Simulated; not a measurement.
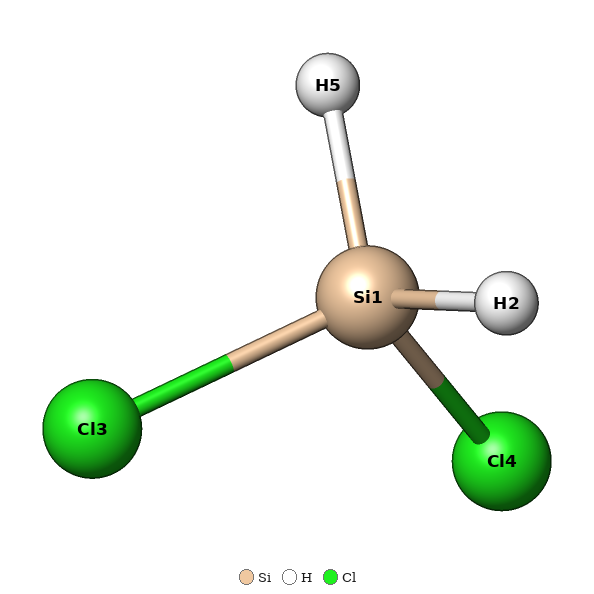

Harmonic vibrations computed with RKS PBE0-D4/def2-TZVP at a stationary point of the same level.

**Is this a minimum or a saddle point?**

A minimum: no imaginary frequency, and the lowest mode lies at 185 cm⁻¹.

**How many vibrational modes are there, and where do they lie?**

9 modes: 185, 529, 592, 593, 706, 870, 950, 2269, 2283 cm⁻¹.

Timing: a run of the PBE0-D4/def2-TZVP vibrational analysis behind this (5 atoms in its input) needed 11 s of wall time on 8 threads of Arm Neoverse V2. The host was shared, and the program was a development build.
